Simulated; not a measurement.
# A two-dimensional sheet of AlPCl₂ of the chair type: a line through a two-coordinate scan

How does the energy of a two-dimensional sheet of AlPCl₂ of the chair type (4 atoms in the cell) vary with lattice constant a of the sheet (both vectors scaled alike), at thickness: height of Cl3 above Cl4, all heights scaled alike = 4.680 Å?

Method: DFT PBE+D3(BJ), scalar-relativistic, plane waves, PAW.

18 further runs of the same task are left out: 18 set aside as unsound or not needed.

## Step 1: Starting point

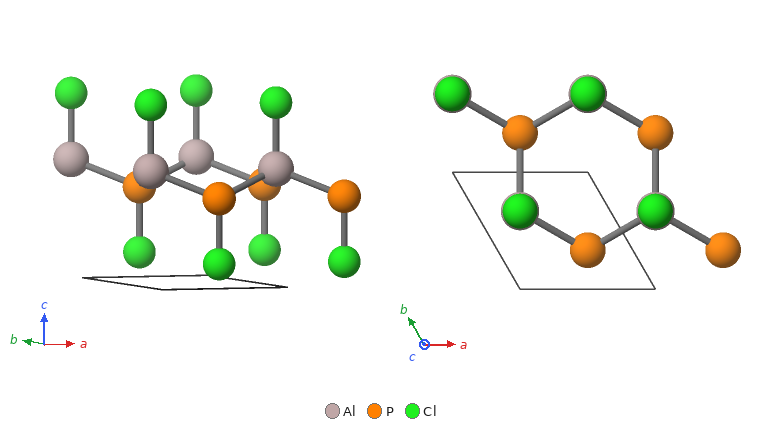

The starting structure, seen from the side (left, normal up) and from above (right) (aluminium light grey, phosphorus orange, chlorine green; 2×2 surface cells, with atoms on the cell's edges repeated; the outline under the slab is one cell, and the vacuum is left out).

Structure file:

```
Al P Cl
1.0
     3.77300    0.00000    0.00000
    -1.88650    3.26751    0.00000
     0.00000    0.00000   33.96000
Al P Cl
1 1 2
Cartesian
  0.0000 2.1783 16.3930
  1.8865 1.0892 15.6654
  0.0000 2.1783 18.3815
  1.8865 1.0892 13.7015
```

This is the geometry of the first run shown, built on a cell relaxed beforehand with the same method.

## Step 2: Plan of the line

Atoms count from 1 in the order of the input.

The lattice constant and the thickness of a sheet are varied, nothing relaxed.

The axes are (1) lattice constant a of the sheet (both vectors scaled alike): 7 values from 3.773 to 4.087 Å; (2) thickness: height of Cl3 above Cl4, all heights scaled alike: 7 values from 4.680 to 5.194 Å.

Nothing else is relaxed. Points are written as (first, second).

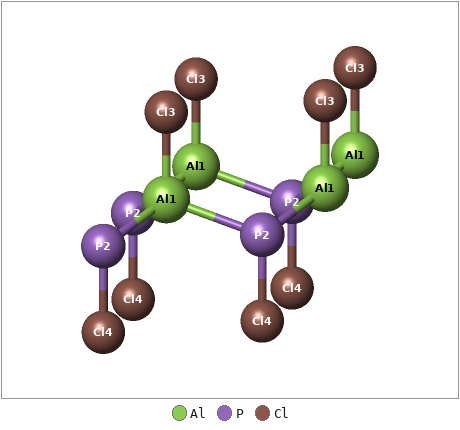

The geometry at (3.773 Å, 4.680 Å).

## Step 3: Point (3.773 Å, 4.680 Å)

Along c the cell is not periodic, so the sheet has no images above or below.

input.yaml reads:

```yaml
crystal:
  lattice:
    - [3.773, 0.0, 0.0]
    - [-1.8865, 3.2675138485, 0.0]
    - [0.0, 0.0, 33.96]
  atoms:
    - { symbol: Al, position: [0.3333333333, 0.6666666667, 0.482715381] }
    - { symbol: P, position: [0.6666666667, 0.3333333333, 0.461289549] }
    - { symbol: Cl, position: [0.3333333333, 0.6666666667, 0.5412682388] }
    - { symbol: Cl, position: [0.6666666667, 0.3333333333, 0.4034590516] }
  periodic: [true, true, false]
basis:
  ecutwfc: 420
kpoints:
  mp_grid: { grid: [9, 9, 1] }
hamiltonian:
  xc: pbe
  dispersion: d3bj
scf:
  occupations: { method: gaussian, width: 0.02 }
output:
  forces: true
  stress: true
  eigenvalues: true
```

Launch:

```bash
> dft run input.yaml --threads 1 --pin off --max-ram 3072MiB --backend cpu --events-out ev --progress --plain --runs-dir out
```

The log of the run:

```text
Warning: RAYON_NUM_THREADS=1 ignored (pool sized by the plan → 1); use --threads N
Engine: dft, aarch64-unknown-linux-gnu
Pseudopotentials: kind: paw
Pseudopotential: Al, paw, valence charge 3, recommended cutoff 420 eV (normal), Al.paw
Pseudopotential: P, paw, valence charge 5, recommended cutoff 420 eV (normal), P.paw
Pseudopotential: Cl, paw, valence charge 7, recommended cutoff 420 eV (normal), Cl.paw
Functional definition: PBE
  parameter kappa = 0.804
  parameter beta = 0.06672455060314922
  exchange = pbe_x(kappa = kappa, mu = beta*pi^2/3)
  correlation = pbe_c(beta = beta)
Crystal: 4 atoms, lattice volume = 418.670 Å³
Basis set: ecut = 420 eV, 8177 PW (Γ), exchange–correlation on 54×54×480 points (8 copies of the dense FFT grid, shifted against one another)
Bands: 15, of which v1, the nominal top of the filled ones, is band 11 counted from 1 (10 counted from 0)
Symmetry: 6 space group operations
Space group: P3m1 (ITA 156), of the structure as read, at distance tolerance 7.5e-5 Å
k-points: 12 of 81 (time reversal used)
Non-local potential: Al, projectors of the file, l = 0: 2, l = 1: 2, l = 2: 1
Non-local potential: P, projectors of the file, l = 0: 2, l = 1: 2, l = 2: 2
Non-local potential: Cl, projectors of the file, l = 0: 2, l = 1: 2, l = 2: 2
PAW form: soft (Blöchl's): semilocal exchange-correlation on the pseudo side does not see the compensation charge
PAW one-centre angular grid: Al, 110 points (default); XC on 64 Gauss nodes
PAW one-centre angular grid: P, 110 points (default); XC on 64 Gauss nodes
PAW one-centre angular grid: Cl, 110 points (default); XC on 64 Gauss nodes
Initial density: superposition of atomic densities (neutral atoms: chi_scale 0, normalization atom), corrected by the library's trained network
Initial wavefunctions: pseudopotential atomic-orbital guess
Functional: x = pbe(κ = 0.804, μ = 0.2195149727645171), c = pbe(β = 0.06672455060314922)
SCF iter   1: F=—  HF=-3455.777301 eV  |F-HF|=—  |Δ(HF+E_count)|=         —  Δρ=1.10e-3  dr2=2.42e-2  ethr=1.77e-3  ⟨swp⟩=14.4  Hψ=1950  notcnv=0
preconditioner: auto → Resta (q_TF=auto, 1.670 Å⁻¹)  ε∞=1.6  [insulator: Δε(μ)=1.774 eV  Ē_g=10.816 eV  σ=0.020 eV  W_gap=1.00  n_scr=18 (ndim 8)  ℏωp=8.5 eV  f_vac=0.756  D(μ)=0.00/eV (n_scr^D=0)  ε∞_Penn≈1.6  vacuum switching on, ρ_ref=8.5e-3 e/Å³]
SCF iter   2: F=—  HF=-3455.773375 eV  |F-HF|=—  |Δ(HF+E_count)|=   3.93e-3  Δρ=8.06e-4  dr2=4.80e-3  ethr=1.10e-4  ⟨swp⟩=4.6  Hψ=532  notcnv=0
SCF iter   3: F=—  HF=-3455.772546 eV  |F-HF|=—  |Δ(HF+E_count)|=   8.28e-4  Δρ=3.16e-4  dr2=4.98e-4  ethr=2.18e-5  ⟨swp⟩=2.8  Hψ=358  notcnv=0
SCF iter   4: F=—  HF=-3455.772876 eV  |F-HF|=—  |Δ(HF+E_count)|=   3.30e-4  Δρ=1.21e-4  dr2=3.91e-4  ethr=2.26e-6  ⟨swp⟩=3.5  Hψ=439  notcnv=0
SCF iter   5: F=—  HF=-3455.772829 eV  |F-HF|=—  |Δ(HF+E_count)|=   4.75e-5  Δρ=4.93e-5  dr2=1.13e-5  ethr=1.78e-6  ⟨swp⟩=2.2  Hψ=229  notcnv=0
SCF iter   6: F=—  HF=-3455.772909 eV  |F-HF|=—  |Δ(HF+E_count)|=   8.04e-5  Δρ=1.86e-5  dr2=1.59e-6  ethr=5.15e-8  ⟨swp⟩=3.2  Hψ=388  notcnv=0
SCF iter   7: F=—  HF=-3455.772910 eV  |F-HF|=—  |Δ(HF+E_count)|=   5.43e-7  Δρ=6.35e-6  dr2=3.48e-7  ethr=7.23e-9  ⟨swp⟩=2.8  Hψ=348  notcnv=0
SCF iter   8: F=-3455.772910 eV  HF=-3455.772910 eV  |F-HF|=1.59e-8  |Δ(HF+E_count)|=   7.03e-8  Δρ=2.57e-6  dr2=3.34e-8  ethr=4.55e-10  ⟨swp⟩=12.0  Hψ=1152  notcnv=0
SCF 1 converged in 8 iterations: F = -3455.772910 eV  dr2 = 3.34e-8
SCF converged after 8 iterations
Free energy (F): -3455.772910 eV
Harris-Foulkes:  -3455.772910 eV  (|F-HF|=1.59e-8)
Internal energy: -3455.772910 eV  (E = F + TS)
E sigma→0 (E₀):  -3455.772910 eV
Fermi energy:    -5.239544 eV
--- Per-component energies (eV) ---
  E_band       = -267.775735
  E_kinetic    = 423.368154
  E_local      = -22814.742264  (includes V_loc(G=0)·N_el)
  E_nonlocal   = 103.025787
  E_hartree    = 11181.262297
  E_xc         = -317.651634
  E_vxc        = -336.400128  (∫ρ·V_xc dr)
  E_paw        = -2356.061039  (= ΣΔE_a)
  E_vpaw       = -5.543288  (= ΣTr[D̂ρ^β])
  E_aug_tail   = 0.000182  (compensation charges beyond the density's cutoff)
  E_ewald      = 10325.790586
  E_disp       = -0.764978  (pairwise vdW)
  E_smearing   = -0.000000  (= −TS)
  E_closure    = 0.000000  (closes the sum)
  Σ components = -3455.772910   (vs F -3455.772910, Δ=0.00e0)
--- Forces (eV/Å), atoms counted from 1 ---
  atom   1  Al     0.00000000    -0.00000000    -1.10348621
  atom   2  P      0.00000000     0.00000000     1.12490852
  atom   3  Cl    -0.00000000    -0.00000000     2.39291633
  atom   4  Cl     0.00000000    -0.00000000    -2.41442967
  max |Σ_I F_I| component: 9.10e-5 eV/Å
--- 2D stress c σ (N/m, compression-positive) ---
        4.110213       0.000000       0.000000
        0.000000       4.110213       0.000000
        0.000000       0.000000       0.000000
  P = ½ c Tr σ = 4.1102 N/m
--- Band table (eV; the first three rows and the last of 12) ---
  k-point 0: bands = ["-22.8236", "-20.8158", "-16.9470", "-12.0762", "-9.6082", "-9.3060", "-9.3060", "-7.6167", "-7.6167", "-6.1281", "-6.1281", "-4.3511", "-2.1446", "-1.1773", "-1.1773"]
  k-point 1: bands = ["-22.7927", "-20.7835", "-16.8590", "-12.0452", "-9.6518", "-9.6056", "-9.3760", "-7.8577", "-7.6824", "-6.6420", "-6.2313", "-3.9899", "-1.8900 (-1.8900°)", "-1.2405", "-0.7516"]
  k-point 2: bands = ["-22.7128", "-20.6996", "-16.6119", "-11.9839", "-10.3865", "-9.7069", "-9.5466", "-8.3462", "-7.8393", "-7.4813", "-6.4474", "-3.5647", "-2.2356", "-0.4658", "-0.0663"]
  k-point 11: bands = ["-22.5127", "-20.4881", "-15.7859", "-11.9899", "-11.1791", "-11.0944", "-9.9694", "-9.1410", "-8.4218", "-8.2437", "-7.8044", "-2.3901", "-0.6681", "-0.2244", "0.5872"]
  ° read free of the cell's end (the report's vacuum.weakly_bound_levels)
```

Wall time 9.1 s (1 thread of Arm Neoverse V1, shared host); peak memory 0.47 GiB.

Read from this run: gap on the mesh 1.78 eV; ionisation potential 6.82 eV (top face), 5.44 eV (bottom face); electron affinity 5.04 eV (top face), 3.66 eV (bottom face).

## Step 4: Point (3.825 Å, 4.680 Å)

input.yaml: that of step 3 with these lines changed.

```diff
@@ -2,4 +2,4 @@
   lattice:
-    - [3.773, 0.0, 0.0]
-    - [-1.8865, 3.2675138485, 0.0]
+    - [3.825, 0.0, 0.0]
+    - [-1.9125, 3.3125471695, 0.0]
     - [0.0, 0.0, 33.96]
```

Launch:

```bash
> dft run input.yaml --threads 1 --pin off --max-ram 3072MiB --backend cpu --events-out ev --progress --plain --runs-dir out
```

The log of the run (excerpt; [...] marks lines left out):

```text
[...]
SCF converged after 8 iterations
Free energy (F): -3455.844484 eV
[...]
E sigma→0 (E₀):  -3455.844484 eV
Fermi energy:    -5.256679 eV
[...]
--- Forces (eV/Å), atoms counted from 1 ---
  atom   1  Al     0.00000000     0.00000000    -1.32755425
  atom   2  P      0.00000000    -0.00000000     1.35937113
  atom   3  Cl    -0.00000000     0.00000000     2.39397919
[...]
        2.630026       0.000000       0.000000
        0.000000       2.630026       0.000000
        0.000000       0.000000       0.000000
  P = ½ c Tr σ = 2.6300 N/m
--- Band table (eV; the first three rows and the last of 12) ---
  k-point 0: bands = ["-22.7889", "-20.8110", "-16.8292", "-12.0239", "-9.6143", "-9.3589", "-9.3589", "-7.6998", "-7.6998", "-6.1601", "-6.1601", "-4.3534", "-2.2820", "-1.2500", "-1.2500"]
[...]
  ° read free of the cell's end (the report's vacuum.weakly_bound_levels)
```

Wall time 9.4 s (1 thread of Arm Neoverse V1, shared host); peak memory 0.47 GiB.

Read from this run: gap on the mesh 1.81 eV; ionisation potential 6.83 eV (top face), 5.49 eV (bottom face); electron affinity 5.03 eV (top face), 3.68 eV (bottom face).

## Step 5: Changed: occupations.method cold, occupations.width 0.3

input.yaml: that of step 4 with these lines changed.

```diff
@@ -19,6 +19,6 @@
 scf:
-  occupations: { method: gaussian, width: 0.02 }
+  occupations: { method: cold, width: 0.3 }
 output:
   forces: true
+  eigenvalues: true
   stress: true
-  eigenvalues: true
```

Launch:

```bash
> dft run input.yaml --threads 1 --pin off --max-ram 3072MiB --backend cpu --events-out ev --progress --plain --runs-dir out
```

The log of the run:

```text
Warning: RAYON_NUM_THREADS=1 ignored (pool sized by the plan → 1); use --threads N
[... 10 set-up lines as earlier in the session ...]
Crystal: 4 atoms, lattice volume = 430.290 Å³
Basis set: ecut = 420 eV, 8369 PW (Γ), exchange–correlation on 54×54×480 points (8 copies of the dense FFT grid, shifted against one another)
Bands: 15, of which v1, the nominal top of the filled ones, is band 11 counted from 1 (10 counted from 0)
[... 2 set-up lines as earlier in the session ...]
k-points: 12 of 81 (time reversal used)
[... 10 set-up lines as earlier in the session ...]
SCF iter   1: F=—  HF=-3455.848841 eV  |F-HF|=—  |Δ(HF+E_count)|=         —  Δρ=9.95e-4  dr2=1.84e-2  ethr=1.77e-3  ⟨swp⟩=10.4  Hψ=1688  notcnv=0
preconditioner: auto → none  [insulator: Δε(μ)=1.808 eV  Ē_g=10.768 eV  σ=0.300 eV  W_gap=1.00  n_scr=16 (ndim 8)  ℏωp=8.4 eV  f_vac=0.756  D(μ)=-0.00/eV (n_scr^D=0)  ε∞_Penn≈1.6]
SCF iter   2: F=—  HF=-3455.846724 eV  |F-HF|=—  |Δ(HF+E_count)|=   2.12e-3  S|Δr|=   1.48e-6  Δρ=9.69e-4  dr2=1.22e-2  ethr=8.34e-5  ⟨swp⟩=3.2  Hψ=464  notcnv=0
SCF iter   3: F=—  HF=-3455.843993 eV  |F-HF|=—  |Δ(HF+E_count)|=   2.73e-3  S|Δr|=   9.16e-7  Δρ=3.44e-4  dr2=6.20e-4  ethr=5.53e-5  ⟨swp⟩=2.2  Hψ=268  notcnv=0
SCF iter   4: F=—  HF=-3455.844574 eV  |F-HF|=—  |Δ(HF+E_count)|=   5.81e-4  S|Δr|=   4.17e-7  Δρ=2.23e-4  dr2=1.55e-3  ethr=2.82e-6  ⟨swp⟩=2.8  Hψ=356  notcnv=0
SCF iter   5: F=—  HF=-3455.844418 eV  |F-HF|=—  |Δ(HF+E_count)|=   1.56e-4  S|Δr|=   4.66e-7  Δρ=6.28e-5  dr2=2.32e-5  ethr=2.82e-6  ⟨swp⟩=2.8  Hψ=274  notcnv=0
SCF iter   6: F=—  HF=-3455.844499 eV  |F-HF|=—  |Δ(HF+E_count)|=   8.01e-5  S|Δr|=   4.00e-8  Δρ=2.31e-5  dr2=2.70e-6  ethr=1.05e-7  ⟨swp⟩=2.9  Hψ=371  notcnv=0
SCF iter   7: F=—  HF=-3455.844503 eV  |F-HF|=—  |Δ(HF+E_count)|=   3.92e-6  S|Δr|=   1.90e-8  Δρ=7.48e-6  dr2=4.81e-7  ethr=1.23e-8  ⟨swp⟩=3.2  Hψ=376  notcnv=0
SCF iter   8: F=-3455.844503 eV  HF=-3455.844503 eV  |F-HF|=1.09e-8  |Δ(HF+E_count)|=   1.65e-7  S|Δr|=   6.93e-9  Δρ=1.92e-6  dr2=1.53e-8  ethr=4.55e-10  ⟨swp⟩=15.2  Hψ=1291  notcnv=0
Mixer restart at iter 8: flushing history
SCF iter   9: F=—  HF=-3455.844485 eV  |F-HF|=—  |Δ(HF+E_count)|=         —  Δρ=6.19e-7  dr2=1.05e-9  ethr=6.96e-11  ⟨swp⟩=2.3  Hψ=282  notcnv=0
SCF iter  10: F=-3455.844485 eV  HF=-3455.844485 eV  |F-HF|=1.95e-9  |Δ(HF+E_count)|=   6.44e-9  S|Δr|=  8.11e-12  Δρ=2.45e-7  dr2=1.77e-10  ethr=4.79e-12  ⟨swp⟩=5.4  Hψ=612  notcnv=0
SCF 1 converged in 10 iterations: F = -3455.844485 eV  dr2 = 1.77e-10
SCF converged after 10 iterations
Stability not checked: this state was not tested for a lower state beside it, because cold or Methfessel-Paxton smearing, or corrected tetrahedra, fill the levels in a way that the test cannot read (fill_not_monotonic; see scf.lower_state_search)
Free energy (F): -3455.844485 eV
F+E_penalty+E_count: -3455.844484 eV  (lagrangian_ev)
Harris-Foulkes:  -3455.844485 eV  (|F-HF|=1.95e-9)
Internal energy: -3455.844485 eV  (E = F + TS)
E sigma→0 (E₀):  -3455.844485 eV
Entropy (-TS):   0.000000 eV (0.000 meV/atom)
Fermi energy:    -5.069276 eV
Smearing:        width narrowed from 0.3000 eV (input) to 0.2530 eV after iteration 8, whose occupations did not sum to the number of electrons (Fermi level in a gap)
Step filling:    the computed levels leave a gap of 1.8067 eV = 7.1 smearing widths at the electron count; against every level under it full and every level over it empty, smearing changes F+E_penalty+E_count by -5.37e-8 meV and its σ→0 estimate by -5.32e-6 meV
--- Per-component energies (eV) ---
  E_band       = -267.503832
  E_kinetic    = 422.328984
  E_local      = -22229.802764  (includes V_loc(G=0)·N_el)
  E_nonlocal   = 102.715139
  E_hartree    = 10889.281287
  E_xc         = -317.236030
  E_vxc        = -335.858305  (∫ρ·V_xc dr)
  E_paw        = -2355.946550  (= ΣΔE_a)
  E_vpaw       = -5.450780  (= ΣTr[D̂ρ^β])
  E_aug_tail   = 0.000182  (compensation charges beyond the density's cutoff)
  E_vnet       = -0.000114  (what level offsets or electrons beyond the count give E_band)
  E_ewald      = 10033.555383
  E_disp       = -0.740115  (pairwise vdW)
  E_smearing   = 0.000000  (= −TS)
  E_closure    = -0.000000  (closes the sum)
  E_count      = 0.000000  (occupations off the electron count; not in F)
  Σ components = -3455.844485   (vs F -3455.844485, Δ=0.00e0)
--- Forces (eV/Å), atoms counted from 1 ---
  atom   1  Al     0.00000000     0.00000000    -1.32767207
  atom   2  P      0.00000000    -0.00000000     1.35947032
  atom   3  Cl     0.00000000     0.00000000     2.39415562
  atom   4  Cl    -0.00000000    -0.00000000    -2.42598489
  max |Σ_I F_I| component: 3.10e-5 eV/Å
--- 2D stress c σ (N/m, compression-positive) ---
        2.630092       0.000000       0.000000
        0.000000       2.630092       0.000000
        0.000000       0.000000       0.000000
  P = ½ c Tr σ = 2.6301 N/m
--- Band table (eV; the first three rows and the last of 12) ---
  k-point 0: bands = ["-22.7887", "-20.8109", "-16.8290", "-12.0237", "-9.6142", "-9.3587", "-9.3587", "-7.6997", "-7.6997", "-6.1599", "-6.1599", "-4.3532", "-2.2818", "-1.2498", "-1.2498"]
  k-point 1: bands = ["-22.7612", "-20.7821", "-16.7460", "-11.9959", "-9.6725", "-9.6244", "-9.4238", "-7.9167", "-7.7600", "-6.6628", "-6.2584", "-3.9819", "-2.0172 (-2.0172°)", "-1.3287", "-0.8411"]
  k-point 2: bands = ["-22.6904", "-20.7077", "-16.5135", "-11.9416", "-10.3689", "-9.7221", "-9.5829", "-8.3594", "-7.9045", "-7.4739", "-6.4658", "-3.5515", "-2.2893", "-0.4696", "-0.2551"]
  k-point 11: bands = ["-22.5135", "-20.5210", "-15.7507", "-11.9313", "-11.1456", "-11.0167", "-9.9742", "-9.1064", "-8.4193", "-8.2180", "-7.7562", "-2.3711", "-0.6439", "-0.2168", "0.3533"]
  ° read free of the cell's end (the report's vacuum.weakly_bound_levels)
```

It took 10 s on 1 thread of Arm Neoverse V1, shared host; peak memory 0.46 GiB.

```tsv
run	ending	energy change	gap (eV)	force (eV/Å)	cycles	time
step 4	converged	0	1.81	2.43	8	9.4 s
variant	converged	0.0 meV/atom (σ→0)	1.81	2.43	10	10 s
```

Changing the smearing hardly moves the energy: 0.0 meV/atom. Cost: 10 SCF cycles against 8.

(Part 1 of 3 ends here.)
